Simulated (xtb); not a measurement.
# CH9BrSi3 (SMILES [SiH3]C([SiH3])([SiH3])Br) at GFN2-xTB

Aim: the vertical ionisation energy of CH9BrSi3 at GFN2-xTB, from 2 runs. 

The calculation is run with xtb 6.7.1.

11 further runs of the same task are left out: 11 set aside as unsound or not needed.

## Step 1: Starting point

CH9BrSi3 has 14 atoms, charge 0, and is taken as a singlet. As SMILES, `[SiH3]C([SiH3])([SiH3])Br`. The shape is that of a GFN2-xTB optimisation.

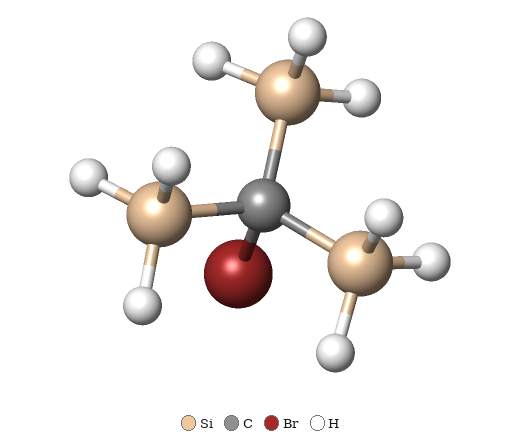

Viewed from a chosen angle; silicon light orange, carbon grey, bromine red, hydrogen white.

## Step 2: Energy and forces at GFN2-xTB

The input, mol.xyz:

```xyz
14
start
Si    -1.77289000     0.51002000     0.21072000
C      0.07824000     0.25260000    -0.15564000
Si     1.20931000     0.30961000     1.37538000
Si     0.45773000    -1.16194000    -1.37322000
Br     0.58843000     1.90373000    -1.18001000
H     -1.92538000     1.73430000     0.99478000
H     -2.48477000     0.63706000    -1.05942000
H     -2.24346000    -0.65579000     0.95997000
H      0.93845000     1.54610000     2.10644000
H      2.59994000     0.29056000     0.92457000
H      0.90660000    -0.86408000     2.19598000
H      0.11326000    -2.42215000    -0.71397000
H      1.88034000    -1.11658000    -1.70730000
H     -0.34580000    -0.96345000    -2.57829000
```

Started as:

```bash
xtb mol.xyz --gfn 2 --grad > mol.out 2> xtb.err
```

The program printed:

```text
* xtb version 6.7.1
[...]
          :  # basis functions                  53          :
[...]
          :  # electrons                        32          :
[...]
          :  Hamiltonian                  GFN2-xTB          :
[...]
          :  net charge                          0          :
          :  unpaired electrons                  0          :
[...]
   *** convergence criteria satisfied after 14 iterations ***
[...]
         ::                     SUMMARY                     ::
         :::::::::::::::::::::::::::::::::::::::::::::::::::::
         :: total energy             -15.988670788603 Eh    ::
         :: gradient norm              0.000459970573 Eh/a0 ::
         :: HOMO-LUMO gap              4.014579881336 eV    ::
         ::.................................................::
         :: SCC energy               -16.110419583515 Eh    ::
         :: -> isotropic ES            0.041275856101 Eh    ::
         :: -> anisotropic ES          0.004046693776 Eh    ::
         :: -> anisotropic XC         -0.001966935576 Eh    ::
         :: -> dispersion             -0.014480839362 Eh    ::
         :: repulsion energy           0.121748794912 Eh    ::
         :: add. restraining           0.000000000000 Eh    ::
         :: total charge               0.000000000000 e     ::
         :::::::::::::::::::::::::::::::::::::::::::::::::::::
[...]
        16        2.0000           -0.3826561             -10.4126 (HOMO)
        17                         -0.2351230              -6.3980 (LUMO)
[...]
     #   Z          covCN         q      C6AA      α(0)
     1  14 Si       3.950     0.475    97.318    18.865
     2   6 C        3.529    -0.254    27.166     7.663
     3  14 Si       3.949     0.475    97.319    18.865
     4  14 Si       3.950     0.475    97.318    18.865
     5  35 Br       1.582    -0.239   191.736    22.326
     6   1 H        0.919    -0.096     5.443     3.649
     7   1 H        0.919    -0.096     5.441     3.648
     8   1 H        0.918    -0.118     6.229     3.904
     9   1 H        0.919    -0.096     5.439     3.647
    10   1 H        0.919    -0.097     5.447     3.650
    11   1 H        0.918    -0.118     6.222     3.901
    12   1 H        0.918    -0.117     6.219     3.900
    13   1 H        0.919    -0.097     5.446     3.650
    14   1 H        0.919    -0.097     5.443     3.649
[...]
molecular dipole:
                 x           y           z       tot (Debye)
 q only:       -0.247      -0.799       0.496
   full:       -0.412      -1.331       0.826       4.116
molecular quadrupole (traceless):
[...]
          | TOTAL ENERGY              -15.988670788603 Eh   |
          | GRADIENT NORM               0.000459970573 Eh/α |
          | HOMO-LUMO GAP               4.014579881336 eV   |
           -------------------------------------------------
[...]
```

Standard error:

```text
normal termination of xtb
```

It took 0.092 s on 1 thread of Intel Xeon Platinum 8259CL at 2.50GHz (Skylake/Cascade Lake), shared host.

## Step 3: The doublet cation, same level

The input, coord:

```
$coord
     -3.350276549088      0.963798118082      0.398203088981  si
      0.147852171991      0.477344819080     -0.294116974037  c
      2.285264699771      0.585078105445      2.599091517288  si
      0.864984339025     -2.195748373248     -2.595009708859  si
      1.111971543514      3.597528315234     -2.229895724320  br
     -3.638440885832      3.277352017938      1.879861754255  h
     -4.695534782686      1.203868924954     -2.002013650951  h
     -4.239524971553     -1.239263495268      1.814080387857  h
      1.773413481655      2.921705561284      3.980594697957  h
      4.913174540460      0.549078822771      1.747184083045  h
      1.713225704586     -1.632874549767      4.149800775156  h
      0.214030380875     -4.577200132762     -1.349207761199  h
      3.553327621179     -2.110030396235     -3.226329412574  h
     -0.653467293896     -1.820656634771     -4.872261969861  h
$end
```

Started as:

```bash
xtb coord --grad -c 1 -u 1 --json --parallel 1 > out.txt
```

The program printed:

```text
* xtb version 6.7.1
[...]
          :  # basis functions                  53          :
[...]
          :  # electrons                        31          :
[...]
          :  Hamiltonian                  GFN2-xTB          :
[...]
          :  net charge                          1          :
          :  unpaired electrons                  1          :
[...]
   *** convergence criteria satisfied after 16 iterations ***
[...]
         ::                     SUMMARY                     ::
         :::::::::::::::::::::::::::::::::::::::::::::::::::::
         :: total energy             -15.509971745451 Eh    ::
         :: gradient norm              0.059714595933 Eh/a0 ::
         :: HOMO-LUMO gap              4.217915108925 eV    ::
         ::.................................................::
         :: SCC energy               -15.631720540359 Eh    ::
         :: -> isotropic ES            0.117399836250 Eh    ::
         :: -> anisotropic ES          0.000090192578 Eh    ::
         :: -> anisotropic XC         -0.003017455542 Eh    ::
         :: -> dispersion             -0.012178555853 Eh    ::
         :: repulsion energy           0.121748794908 Eh    ::
         :: add. restraining           0.000000000000 Eh    ::
         :: total charge               1.000000000049 e     ::
         :::::::::::::::::::::::::::::::::::::::::::::::::::::
[...]
        16        1.4977           -0.5748305             -15.6419 (HOMO)
        17                         -0.4198249             -11.4240 (LUMO)
[...]
     #   Z          covCN         q      C6AA      α(0)
     1  14 si       3.950     0.504    96.597    18.795
     2   6 c        3.529    -0.230    26.586     7.580
     3  14 si       3.949     0.504    96.599    18.795
     4  14 si       3.950     0.504    96.596    18.795
     5  35 br       1.582     0.000   185.023    21.932
     6   1 h        0.919    -0.029     3.624     2.977
     7   1 h        0.919    -0.030     3.628     2.979
     8   1 h        0.918    -0.035     3.755     3.031
     9   1 h        0.919    -0.030     3.626     2.978
    10   1 h        0.919    -0.030     3.627     2.979
    11   1 h        0.918    -0.035     3.754     3.030
    12   1 h        0.918    -0.035     3.751     3.029
    13   1 h        0.919    -0.030     3.627     2.979
    14   1 h        0.919    -0.030     3.629     2.979
[...]
molecular dipole:
                 x           y           z       tot (Debye)
 q only:       -0.090      -0.291       0.181
   full:        0.024       0.077      -0.045       0.234
molecular quadrupole (traceless):
[...]
          | TOTAL ENERGY              -15.509971745451 Eh   |
          | GRADIENT NORM               0.059714595933 Eh/α |
          | HOMO-LUMO GAP               4.217915108925 eV   |
           -------------------------------------------------
[...]
```

Standard error:

```text
normal termination of xtb
```

Run time: 0.12 s. Hardware: 1 thread of Intel Xeon Platinum 8259CL at 2.50GHz (Skylake/Cascade Lake), shared host.

## Step 4: Outcome

Level: GFN2-xTB.

| quantity | value |
| --- | --- |
| singlet CH9BrSi3: total energy | -15.98867 Eh |
| singlet CH9BrSi3: dipole moment | 4.12 D |
| singlet CH9BrSi3: HOMO energy | -10.41 eV |
| singlet CH9BrSi3: LUMO energy | -6.40 eV |
| singlet CH9BrSi3: HOMO–LUMO gap | 4.01 eV |
| singlet CH9BrSi3: dispersion energy | -38.02 kJ/mol |
| singlet CH9BrSi3: largest force on an atom | 0.014 eV/Å |
| singlet CH9BrSi3: mean polarisability (D4 model) | 120.2 bohr³ |
| doublet cation: total energy | -15.50997 Eh |
| doublet cation: HOMO energy (partly filled) | -15.64 eV |
| doublet cation: LUMO energy | -11.42 eV |
| doublet cation: dispersion energy | -31.97 kJ/mol |
| doublet cation: largest force on an atom | 1.507 eV/Å |
| doublet cation: mean polarisability (D4 model) | 112.9 bohr³ |
| vertical ionisation energy (to the doublet cation) | 13.026 eV |

**Reading.** Removing an electron at fixed nuclei costs 13.03 eV (300 kcal/mol). xTB total energies overstate such differences by several eV unless an empirical shift is taken off; none is applied here. Mulliken charges (singlet CH9BrSi3) run from -0.25 on C2 to +0.47 on Si4.
